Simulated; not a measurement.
# Hf$_{32}$LiO$_{64}$ (charge +1): single-point calculation (part 1 of 2)

The run: single-point calculation of Hf$_{32}$LiO$_{64}$ (defect cell, 97 atoms in the cell, total charge +1). Method and program: DFT, HSE06, PAW, plane waves (unnamed code).

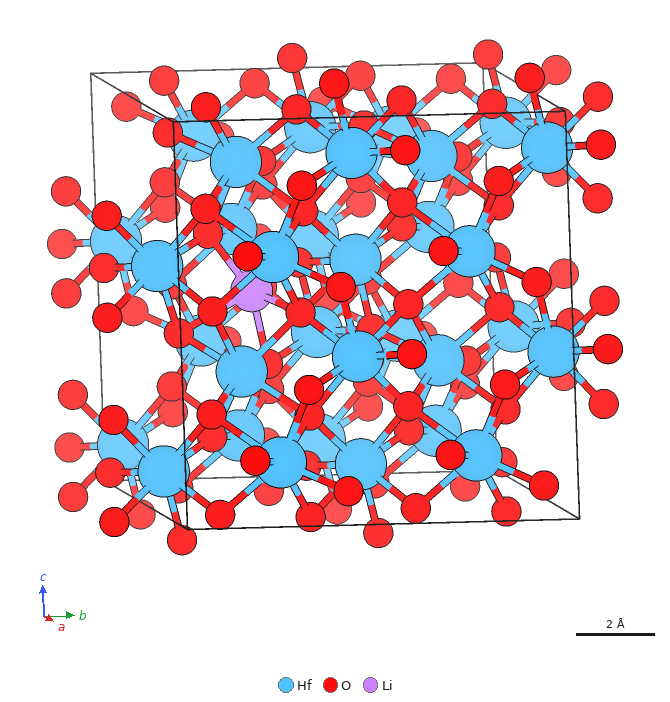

**Figure 1.** The structure (ball-and-stick view of the cell of the calculation, seen slightly off an axis; bonded neighbours outside the cell are drawn too). An atom can appear more than once, as a periodic image.

The input
```yaml
crystal:
  lattice:
    - [10.192033, 0.000000, -0.028122]
    - [0.000000, 10.353053, 0.000000]
    - [-1.730651, 0.000000, 10.398275]
  atoms:
    - { symbol: Hf, position: [0.139575, 0.020576, 0.104995] }
    - { symbol: Hf, position: [0.138150, 0.021091, 0.603988] }
    - { symbol: Hf, position: [0.140198, 0.522083, 0.104629] }
    - { symbol: Hf, position: [0.136957, 0.523086, 0.604131] }
    - { symbol: Hf, position: [0.640803, 0.018490, 0.099256] }
    - { symbol: Hf, position: [0.640886, 0.020035, 0.603095] }
    - { symbol: Hf, position: [0.638855, 0.522004, 0.103418] }
    - { symbol: Hf, position: [0.639726, 0.526414, 0.605244] }
    - { symbol: Hf, position: [0.362379, 0.270793, 0.147907] }
    - { symbol: Hf, position: [0.350308, 0.271886, 0.652982] }
    - { symbol: Hf, position: [0.362397, 0.772515, 0.146410] }
    - { symbol: Hf, position: [0.361095, 0.772467, 0.646168] }
    - { symbol: Hf, position: [0.865453, 0.271751, 0.141563] }
    - { symbol: Hf, position: [0.862256, 0.270437, 0.645118] }
    - { symbol: Hf, position: [0.863060, 0.770700, 0.145679] }
    - { symbol: Hf, position: [0.862111, 0.772016, 0.646061] }
    - { symbol: Hf, position: [0.361217, 0.479346, 0.396157] }
    - { symbol: Hf, position: [0.360964, 0.480172, 0.898403] }
    - { symbol: Hf, position: [0.363429, 0.980430, 0.397088] }
    - { symbol: Hf, position: [0.361796, 0.978711, 0.896383] }
    - { symbol: Hf, position: [0.861841, 0.478325, 0.395670] }
    - { symbol: Hf, position: [0.861896, 0.479908, 0.895048] }
    - { symbol: Hf, position: [0.863802, 0.976558, 0.394879] }
    - { symbol: Hf, position: [0.861919, 0.978946, 0.894877] }
    - { symbol: Hf, position: [0.138992, 0.228924, 0.355043] }
    - { symbol: Hf, position: [0.136753, 0.228957, 0.857479] }
    - { symbol: Hf, position: [0.140130, 0.728743, 0.354304] }
    - { symbol: Hf, position: [0.139137, 0.729166, 0.854502] }
    - { symbol: Hf, position: [0.649275, 0.224455, 0.339957] }
    - { symbol: Hf, position: [0.637998, 0.230605, 0.852719] }
    - { symbol: Hf, position: [0.638818, 0.728819, 0.353170] }
    - { symbol: Hf, position: [0.638228, 0.729158, 0.854377] }
    - { symbol: O, position: [0.039178, 0.170856, 0.169055] }
    - { symbol: O, position: [0.036963, 0.170078, 0.670247] }
    - { symbol: O, position: [0.037436, 0.669289, 0.170261] }
    - { symbol: O, position: [0.035756, 0.669972, 0.670122] }
    - { symbol: O, position: [0.537104, 0.166502, 0.166857] }
    - { symbol: O, position: [0.534056, 0.174445, 0.665529] }
    - { symbol: O, position: [0.535781, 0.668580, 0.171041] }
    - { symbol: O, position: [0.534980, 0.669184, 0.670998] }
    - { symbol: O, position: [0.464987, 0.418803, 0.081929] }
    - { symbol: O, position: [0.463832, 0.416591, 0.580882] }
    - { symbol: O, position: [0.465900, 0.918212, 0.077921] }
    - { symbol: O, position: [0.466173, 0.920224, 0.580131] }
    - { symbol: O, position: [0.965518, 0.420530, 0.079030] }
    - { symbol: O, position: [0.960976, 0.420253, 0.579428] }
    - { symbol: O, position: [0.963975, 0.919768, 0.079887] }
    - { symbol: O, position: [0.964758, 0.918928, 0.579215] }
    - { symbol: O, position: [0.469612, 0.329001, 0.334682] }
    - { symbol: O, position: [0.461994, 0.331412, 0.831285] }
    - { symbol: O, position: [0.467028, 0.835483, 0.328976] }
    - { symbol: O, position: [0.464286, 0.831508, 0.829379] }
    - { symbol: O, position: [0.963473, 0.329608, 0.329526] }
    - { symbol: O, position: [0.962115, 0.329719, 0.830304] }
    - { symbol: O, position: [0.965374, 0.829194, 0.329978] }
    - { symbol: O, position: [0.964892, 0.831594, 0.829336] }
    - { symbol: O, position: [0.037565, 0.079660, 0.419050] }
    - { symbol: O, position: [0.036201, 0.080241, 0.920353] }
    - { symbol: O, position: [0.035359, 0.580237, 0.419370] }
    - { symbol: O, position: [0.037081, 0.580965, 0.919857] }
    - { symbol: O, position: [0.536782, 0.090771, 0.423572] }
    - { symbol: O, position: [0.536572, 0.080573, 0.916438] }
    - { symbol: O, position: [0.534744, 0.582909, 0.421896] }
    - { symbol: O, position: [0.535650, 0.581546, 0.920957] }
    - { symbol: O, position: [0.226302, 0.379758, 0.242568] }
    - { symbol: O, position: [0.219099, 0.381825, 0.743499] }
    - { symbol: O, position: [0.224879, 0.879513, 0.241135] }
    - { symbol: O, position: [0.224004, 0.880293, 0.740227] }
    - { symbol: O, position: [0.726088, 0.377691, 0.237087] }
    - { symbol: O, position: [0.722742, 0.380310, 0.737843] }
    - { symbol: O, position: [0.724473, 0.877898, 0.239150] }
    - { symbol: O, position: [0.724033, 0.878969, 0.739769] }
    - { symbol: O, position: [0.277175, 0.129234, 0.011680] }
    - { symbol: O, position: [0.276747, 0.130738, 0.512036] }
    - { symbol: O, position: [0.277184, 0.629722, 0.010687] }
    - { symbol: O, position: [0.276105, 0.628900, 0.510257] }
    - { symbol: O, position: [0.777127, 0.130416, 0.005958] }
    - { symbol: O, position: [0.779485, 0.128318, 0.505391] }
    - { symbol: O, position: [0.776821, 0.629629, 0.009466] }
    - { symbol: O, position: [0.776450, 0.628739, 0.509765] }
    - { symbol: O, position: [0.277913, 0.121495, 0.261717] }
    - { symbol: O, position: [0.275177, 0.122284, 0.762110] }
    - { symbol: O, position: [0.278079, 0.621556, 0.260664] }
    - { symbol: O, position: [0.276696, 0.621729, 0.760039] }
    - { symbol: O, position: [0.782013, 0.116620, 0.253090] }
    - { symbol: O, position: [0.774470, 0.121016, 0.756691] }
    - { symbol: O, position: [0.776541, 0.619642, 0.259843] }
    - { symbol: O, position: [0.776587, 0.622233, 0.759716] }
    - { symbol: O, position: [0.222561, 0.371467, 0.492962] }
    - { symbol: O, position: [0.224162, 0.370497, 0.992842] }
    - { symbol: O, position: [0.225528, 0.871703, 0.490345] }
    - { symbol: O, position: [0.224192, 0.871070, 0.990789] }
    - { symbol: O, position: [0.716313, 0.365893, 0.489133] }
    - { symbol: O, position: [0.724174, 0.371774, 0.988171] }
    - { symbol: O, position: [0.723833, 0.871450, 0.489831] }
    - { symbol: O, position: [0.724551, 0.870951, 0.988945] }
    - { symbol: Li, position: [0.545253, 0.278451, 0.523931] }
  symmetry: { detect: false }
kpoints:
  mp_grid: { grid: [1, 1, 1], shift: [0.25, 0.25, 0.25] }
hamiltonian:
  xc: hse06
total_charge: 1
scf:
  occupations: { method: fermi_dirac, width: 0.01 }
output:
  forces: true
  eigenvalues: true
  populations: true
  charged_corrections: { epsilon: 18 }
  eigenstates: { kpoints: [[0.25, 0.25, 0.25]], e_range: [-6.0, 6.0], localisation: true }
```

Run on 1 × NVIDIA H100 80GB HBM3, 4 threads of AMD EPYC, 65 GiB of memory available, shared host.

Launched with:
```bash
dft run in.yaml --threads 4 --pin off --max-ram 61750MiB --runs-dir r --events-out ev --progress --plain --backend cuda --devices 0, --max-vram 37GiB
```

Log
```
Pseudopotentials: kind: paw
Functional definition: HSE06
  parameter a = 0.25
  parameter omega = 0.11/bohr
  exchange = pbe_x - a*pbe_x_sr(omega) + a*exact_x_sr(omega)
  correlation = pbe_c
Crystal: 97 atoms, lattice volume = 1096.708 Å³
Basis set: ecut = 420 eV, 21483 PW (Γ), exchange–correlation on 144×144×144 points (8 copies of the dense FFT grid, shifted against one another)
Bands: 731, of which v1, the nominal top of the filled ones, is band 609 counted from 1 (608 counted from 0)
Symmetry: 1 space group operations
k-points: 1
Non-local potential: Hf, projectors of the file, l = 0: 3, l = 1: 2, l = 2: 2, l = 3: 3
Non-local potential: O, projectors of the file, l = 0: 2, l = 1: 2, l = 2: 1
Non-local potential: Li, projectors of the file, l = 0: 3, l = 1: 2, l = 2: 1
PAW form: soft (Blöchl's): semilocal exchange-correlation on the pseudo side does not see the compensation charge
PAW frozen core: Hf, regenerated for the run's functional, and the local potential with it (the file was generated under x = pbe(κ = 0.804, μ = 0.2195149727645171), c = pbe(β = 0.06672455060314922))
PAW frozen core: O, regenerated for the run's functional, and the local potential with it (the file was generated under x = pbe(κ = 0.804, μ = 0.2195149727645171), c = pbe(β = 0.06672455060314922))
PAW one-centre angular grid: Hf, 590 points (default); XC on 64 Gauss nodes
PAW one-centre angular grid: O, 110 points (default); XC on 96 Gauss nodes
PAW one-centre angular grid: Li, 110 points (default); XC on 96 Gauss nodes
Initial density: superposition of atomic densities (neutral atoms scaled as one to the charged cell's electrons: chi_scale 0, normalization atom), corrected by the library's trained network
Initial wavefunctions: pseudopotential atomic-orbital guess
Functional: x = pbe(κ = 0.804, μ = 0.2195149727645171), c = pbe(β = 0.06672455060314922), warm-up for x = pbe(κ = 0.804, μ = 0.2195149727645171) + 0.25 (exact − pbe) at short range (hse, ω = 0.20786987370883472 Å⁻¹), c = pbe(β = 0.06672455060314922); HSE06 as pw.x's `hse` composes it (authors' and Libxc's form: `xc: wpbeh`)
SCF iter   1: F=—  HF=-539794.880688 eV  |F-HF|=—  |Δ(HF+E_count)|=         —  Δρ=5.80e-3  dr2=3.10e-1  ethr=1.77e-3  ⟨swp⟩=7.0  Hψ=2880  notcnv=0
preconditioner: auto → none  [insulator: Δε(μ)=4.328 eV  Ē_g=18.204 eV  σ=0.010 eV  W_gap=1.00  n_scr=410 (ndim 8)  ℏωp=38.1 eV  f_vac=0.071  D(μ)=0.00/eV (n_scr^D=0)]
SCF iter   2: F=—  HF=-539794.840289 eV  |F-HF|=—  |Δ(HF+E_count)|=   4.04e-2  Δρ=3.16e-3  dr2=9.75e-2  ethr=2.55e-5  ⟨swp⟩=17.0  Hψ=2485  notcnv=0  defer=2
SCF iter   3: F=—  HF=-539794.813689 eV  |F-HF|=—  |Δ(HF+E_count)|=   2.66e-2  Δρ=1.22e-3  dr2=1.14e-2  ethr=8.00e-6  ⟨swp⟩=16.0  Hψ=2213  notcnv=0  defer=3
SCF iter   4: F=—  HF=-539794.814917 eV  |F-HF|=—  |Δ(HF+E_count)|=   1.23e-3  Δρ=5.90e-4  dr2=3.00e-3  ethr=9.32e-7  ⟨swp⟩=8.0  Hψ=2003  notcnv=0  defer=8
iter 5 solved again at ethr=1.95e-8 eV; its pass at ethr=2.46e-7 eV (dr2=2.37e-4 eV) is discarded
SCF iter   5: F=-539794.815771 eV  HF=-539794.815254 eV  |F-HF|=5.17e-4  |Δ(HF+E_count)|=   3.37e-4  Δρ=2.41e-4  dr2=2.39e-4  ethr=1.95e-8  ⟨swp⟩=5.0  Hψ=3323  notcnv=0  defer=5
SCF 1 stopped early in 5 iterations: F = -539794.815771 eV  dr2 = 2.39e-4
  greatest PAW one-centre occupation: 1.000 electrons in one spin orbital (limit 2), on the Li atom at site 96 (counted from 0), in its partial waves of l = 0
Initial density: handed on by an earlier stage of this run
Initial wavefunctions: those handed on with the density
Functional: x = pbe(κ = 0.804, μ = 0.2195149727645171) + 0.25 (exact − pbe) at short range (hse, ω = 0.20786987370883472 Å⁻¹), c = pbe(β = 0.06672455060314922); HSE06 as pw.x's `hse` composes it (authors' and Libxc's form: `xc: wpbeh`)
Exchange kernel: α = 0.2500, screened, ω = 0.2079 Å⁻¹, Wigner–Seitz truncation, v(0) = 921.5191 eV·Å³, q-mesh 1×1×1, nearest image of the exchange supercell L = 10.19 Å, pair-density grid 50×50×50, without the augmentation charges, whose exchange is taken in its separable form (sized by the pseudopotential files, 72×72×72 at the most)
Frozen-core exchange: fock
SCF iter   1: F=—  HF=-539802.459573 eV  |F-HF|=—  |Δ(HF+E_count)|=         —  Δρ=1.10e-2  dr2=1.46e0  ethr=1.96e-7  ⟨swp⟩=7.0  Hψ=3946  notcnv=0
preconditioner: auto → none  [insulator: Δε(μ)=6.148 eV  Ē_g=21.618 eV  σ=0.010 eV  W_gap=1.00  n_scr=410 (ndim 8)  ℏωp=38.1 eV  f_vac=0.074  D(μ)=0.00/eV (n_scr^D=0)]
SCF iter   2: F=—  HF=-539800.755708 eV  |F-HF|=—  |Δ(HF+E_count)|=    1.70e0  Δρ=7.60e-3  dr2=3.99e-1  ethr=1.96e-7  ⟨swp⟩=6.0  Hψ=3653  notcnv=0
SCF iter   3: F=—  HF=-539800.653281 eV  |F-HF|=—  |Δ(HF+E_count)|=   1.02e-1  Δρ=2.26e-3  dr2=9.45e-2  ethr=1.96e-7  ⟨swp⟩=5.0  Hψ=3144  notcnv=0
SCF iter   4: F=—  HF=-539801.247365 eV  |F-HF|=—  |Δ(HF+E_count)|=   5.94e-1  Δρ=1.73e-3  dr2=3.57e-2  ethr=1.96e-7  ⟨swp⟩=5.0  Hψ=3109  notcnv=0
SCF iter   5: F=—  HF=-539801.227789 eV  |F-HF|=—  |Δ(HF+E_count)|=   1.96e-2  Δρ=7.53e-4  dr2=7.03e-3  ethr=1.96e-7  ⟨swp⟩=5.0  Hψ=2846  notcnv=0
SCF iter   6: F=—  HF=-539801.226183 eV  |F-HF|=—  |Δ(HF+E_count)|=   1.61e-3  Δρ=1.89e-4  dr2=8.32e-4  ethr=1.96e-7  ⟨swp⟩=4.0  Hψ=1979  notcnv=0
SCF iter   7: F=—  HF=-539801.232970 eV  |F-HF|=—  |Δ(HF+E_count)|=   6.79e-3  Δρ=2.34e-4  dr2=6.76e-4  ethr=1.38e-8  ⟨swp⟩=5.0  Hψ=2680  notcnv=0
SCF iter   8: F=-539801.232702 eV  HF=-539801.232773 eV  |F-HF|=7.07e-5  |Δ(HF+E_count)|=   1.97e-4  Δρ=5.93e-5  dr2=8.45e-5  ethr=1.38e-8  ⟨swp⟩=4.0  Hψ=1827  notcnv=0
SCF 2 stopped early in 8 iterations: F = -539801.232702 eV  dr2 = 8.45e-5
  Residual-converged pass: ⟨swp⟩=4.0  Hψ=2164  notcnv=0  max |occ|·‖R‖ = 5.6e-6 eV (tolerance 6.7e-6 eV)  dr2=8.70e-5  dr2_onsite=2.94e-6  max |Δocc| = 0.0e0
  greatest PAW one-centre occupation: 1.003 electrons in one spin orbital (limit 2), on the Hf atom at site 4 (counted from 0), in its partial waves of l = 0
hybrid outer 1: dexx = +6.090e-1 eV, tail = 1.62e-2 eV
SCF iter   1: F=—  HF=-539801.203566 eV  |F-HF|=—  |Δ(HF+E_count)|=         —  Δρ=1.40e-4  dr2=1.28e-4  ethr=6.67e-6  ⟨swp⟩=5.0  Hψ=1479  notcnv=0
preconditioner: auto → none  [insulator: Δε(μ)=5.969 eV  Ē_g=21.369 eV  σ=0.010 eV  W_gap=1.00  n_scr=410 (ndim 8)  ℏωp=38.1 eV  f_vac=0.080  D(μ)=0.00/eV (n_scr^D=0)]
SCF iter   2: F=—  HF=-539801.203704 eV  |F-HF|=—  |Δ(HF+E_count)|=   1.38e-4  Δρ=6.29e-5  dr2=2.81e-5  ethr=9.68e-9  ⟨swp⟩=5.0  Hψ=2507  notcnv=0
SCF iter   3: F=—  HF=-539801.203702 eV  |F-HF|=—  |Δ(HF+E_count)|=   2.09e-6  Δρ=2.80e-5  dr2=3.68e-6  ethr=1.96e-9  ⟨swp⟩=4.0  Hψ=1580  notcnv=0
SCF iter   4: F=—  HF=-539801.203713 eV  |F-HF|=—  |Δ(HF+E_count)|=   1.11e-5  Δρ=1.86e-5  dr2=1.52e-6  ethr=2.34e-10  ⟨swp⟩=6.0  Hψ=2385  notcnv=0  defer=11
SCF iter   5: F=-539801.203713 eV  HF=-539801.203713 eV  |F-HF|=2.33e-10  |Δ(HF+E_count)|=   2.94e-7  Δρ=6.69e-6  dr2=1.52e-7  ethr=1.23e-10  ⟨swp⟩=6.0  Hψ=1622  notcnv=0
SCF 3 stopped early in 5 iterations: F = -539801.203713 eV  dr2 = 1.52e-7
  Residual-converged pass: ⟨swp⟩=2.0  Hψ=2288  notcnv=0  max |occ|·‖R‖ = 6.6e-6 eV (tolerance 6.7e-6 eV)  dr2=1.55e-7  dr2_onsite=3.75e-8  max |Δocc| = 0.0e0
hybrid outer 2: dexx = +6.830e-5 eV, tail = 2.16e-6 eV, Δε = 8.77e-3 eV (about 2.49e-4 eV left of the loop's levels), ΔF = 6.34e-3 eV/Å (tail 2.92e-3)
SCF iter   1: F=—  HF=-539801.203706 eV  |F-HF|=—  |Δ(HF+E_count)|=         —  Δρ=5.45e-6  dr2=2.26e-7  ethr=8.85e-10  ⟨swp⟩=19.0  Hψ=2027  notcnv=0
preconditioner: auto → none  [insulator: Δε(μ)=5.970 eV  Ē_g=21.370 eV  σ=0.010 eV  W_gap=1.00  n_scr=410 (ndim 8)  ℏωp=38.1 eV  f_vac=0.080  D(μ)=0.00/eV (n_scr^D=0)]
SCF iter   2: F=—  HF=-539801.203706 eV  |F-HF|=—  |Δ(HF+E_count)|=   7.66e-8  Δρ=1.12e-6  dr2=1.22e-8  ethr=2.01e-11 (applied; sched 1.75e-11)  ⟨swp⟩=4.0  Hψ=1819  notcnv=0
SCF iter   3: F=—  HF=-539801.203706 eV  |F-HF|=—  |Δ(HF+E_count)|=   4.13e-8  Δρ=8.51e-7  dr2=5.77e-9  ethr=8.08e-12 (applied; sched 1.00e-12)  ⟨swp⟩=10.0  Hψ=1436  notcnv=0
SCF iter   4: F=-539801.203706 eV  HF=-539801.203706 eV  |F-HF|=0.00e0  |Δ(HF+E_count)|=   1.16e-9  Δρ=1.86e-7  dr2=2.67e-10  ethr=8.23e-12 (applied; sched 1.00e-12)  ⟨swp⟩=8.0  Hψ=1358  notcnv=0
SCF 4 converged in 4 iterations: F = -539801.203706 eV  dr2 = 2.67e-10
  Residual-converged pass: ⟨swp⟩=3.0  Hψ=1577  notcnv=0  max |occ|·‖R‖ = 1.6e-6 eV (tolerance 1.8e-6 eV)  dr2=2.66e-10  dr2_onsite=1.27e-10  max |Δocc| = 0.0e0
```

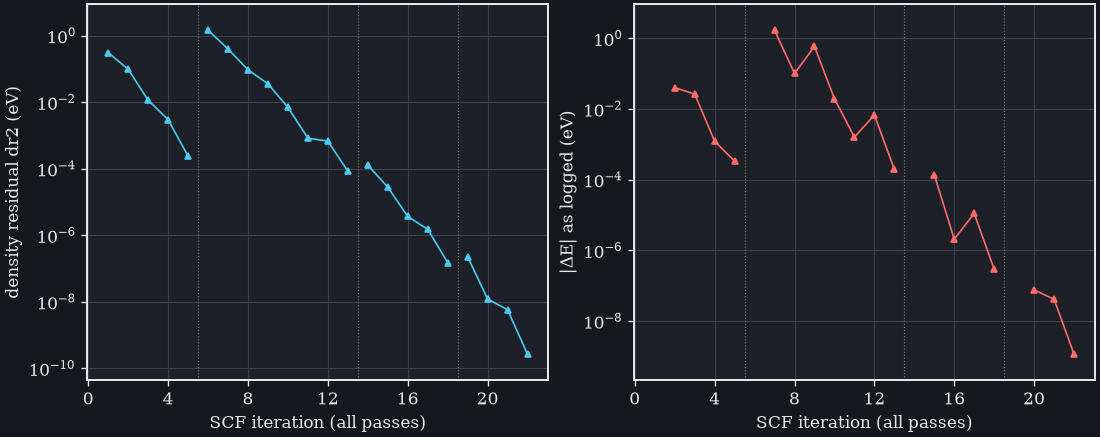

**Figure 2.** Convergence of the self-consistent field: density residual dr2 and size of the energy change against the SCF iteration. The run starts with a semilocal functional; after that each stretch between dotted lines is one SCF of the hybrid functional between two exact rebuilds of the exchange operator by the outer loop. Early passes are stopped at a loose threshold. The passes take 5, 8, 5 and 4 iterations.

The HSE06 single point behind this (97 atoms in its input) took 1.8 min (wall time) on one NVIDIA H100 GPU, with 4 threads of AMD EPYC 7R13. The machine was shared, and the unnamed code was a development build.
